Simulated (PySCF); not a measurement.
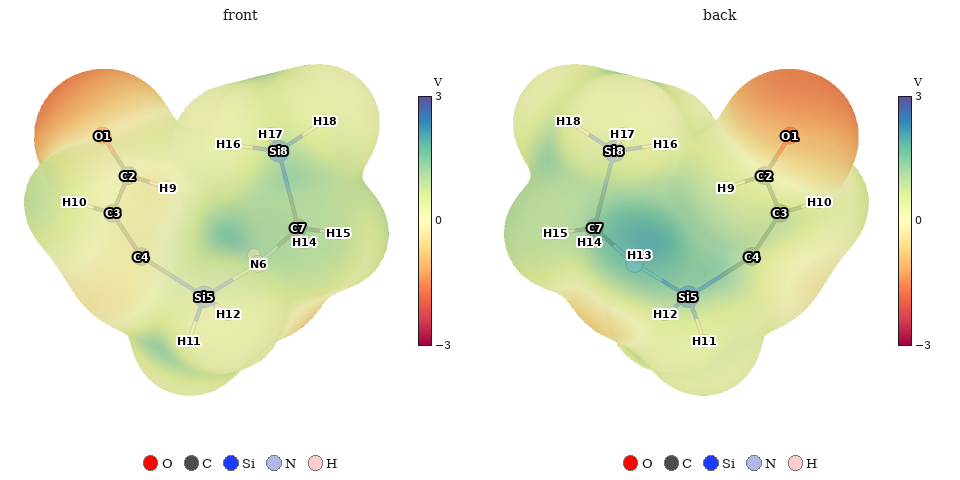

Figure. C$_{4}$H$_{10}$NOSi$_{2}$ (SMILES O=C/C=[C]\[SiH2]NC[SiH3]) (doublet). The electrostatic potential painted on the density surface at 0.002 e/bohr³, seen from the front and from behind; the colour scale runs from red (negative) to blue (positive).

Geometry: GFN2-xTB.

The calculation used PySCF, UKS B3LYP, pcH-1 on C H N O Si, non-relativistic, mean-field spin-orbit, GIAO.

```yaml
atoms:
  - { symbol: O, position_ang: [2.2449, 0.5052, 2.7106] }
  - { symbol: C, position_ang: [1.8450, 0.1372, 1.6390] }
  - { symbol: C, position_ang: [2.4837, 0.4393, 0.3469] }
  - { symbol: C, position_ang: [2.0333, 0.0451, -0.8179] }
  - { symbol: Si, position_ang: [0.6845, -0.9251, -1.6345] }
  - { symbol: N, position_ang: [-0.8111, -1.1228, -0.7897] }
  - { symbol: C, position_ang: [-1.8659, -0.1403, -0.7107] }
  - { symbol: Si, position_ang: [-1.7478, 1.0459, 0.7931] }
  - { symbol: H, position_ang: [0.9311, -0.4798, 1.5369] }
  - { symbol: H, position_ang: [3.3869, 1.0362, 0.4413] }
  - { symbol: H, position_ang: [1.1767, -2.2918, -1.8033] }
  - { symbol: H, position_ang: [0.3179, -0.2187, -2.8604] }
  - { symbol: H, position_ang: [-0.8304, -1.7535, -0.0016] }
  - { symbol: H, position_ang: [-1.8500, 0.4356, -1.6372] }
  - { symbol: H, position_ang: [-2.8263, -0.6677, -0.6809] }
  - { symbol: H, position_ang: [-0.5093, 1.8140, 0.6889] }
  - { symbol: H, position_ang: [-1.7509, 0.2304, 2.0094] }
  - { symbol: H, position_ang: [-2.9211, 1.9169, 0.7584] }
```

Question: Which sites attract a positive test charge, and which a negative one?

Answer: A positive charge is drawn to the negative regions and a negative charge to the positive ones. The most negative region (about −1.6 V, or −37 kcal/mol for a unit charge) lies over O1, the most positive (about +2.0 V, or +46 kcal/mol for a unit charge) over H13. O1 is a likely acceptor of a hydrogen bond.

Timing: the PySCF run behind this (18 atoms in its input) took 3.1 min on one thread of Arm Neoverse V1, with a peak memory of 1.1 GiB. The host was shared with other jobs.
